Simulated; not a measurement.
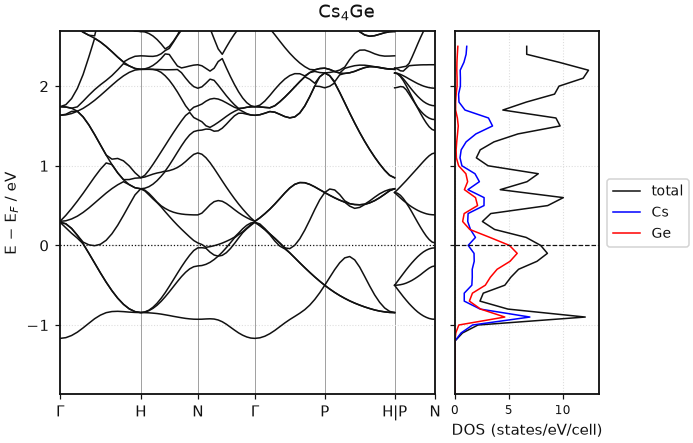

Band structure and density of states. Energies are counted from the Fermi level. The partial curves are projected on Löwdin-orthogonalised atomic shells; they sum to less than the total at higher energies, where shells without a projector contribute.

Calculation on Cs₄Ge, space group Im-3m (No. 229), 5 atoms in the cell.

Level of theory: DFT PBE, scalar-relativistic, plane waves, PAW, no spin polarisation, 6×6×6 k mesh, 420 eV cutoff, Gaussian smearing of 0.1 eV.

Question: Does this material conduct, going by its bands?

Answer: A metal: bands cross the Fermi level along this path.

Question: What is the density of states at the Fermi level?

Answer: The density of states at the Fermi level isn't well fixed here: it changes fast, and within 0.3 eV it runs from 2.5 to 8.6 per eV and cell.

The structure is an invented one, so it need not be a known or stable phase. The run has no spin polarisation, and a density of states this high at the Fermi level may favour a magnetic state.

Time and hardware: the PBE single point behind this (5 atoms in its input) needed 1.7 min of wall time on one thread of Arm Neoverse V1, with a peak memory of 0.91 GiB. The host was shared, and the program was a development build.
